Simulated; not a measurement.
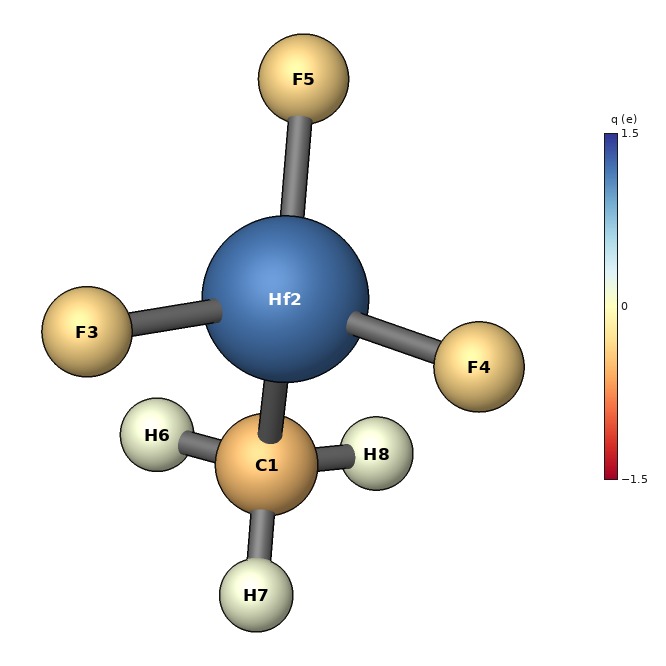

Atoms are coloured by their Mulliken charges. Charge 0, singlet. Computed geometry: PBE0-D4/def2-TZVP optimisation. Method: RKS B3LYP-D4/def2-TZVPP, core potentials on Hf.

> Which atom carries the highest charge (most positive or least negative)?

Hf2 (1.17 e).

> And the lowest?

C1 (−0.47 e).

Give the Mulliken charges atom by atom.

```tsv
atom	value (e)
C1	−0.47
Hf2	1.17
F3	−0.34
F4	−0.34
F5	−0.34
H6	0.11
H7	0.11
H8	0.11
```

Mulliken values depend strongly on the basis set and can even reverse the polarity of a bond.

Run time: a run of the B3LYP-D4/def2-TZVPP single point behind this (8 atoms in its input) needed 2.8 s of wall time on 4 threads of Arm Neoverse V2. The host was shared with other jobs. The program was a development build.
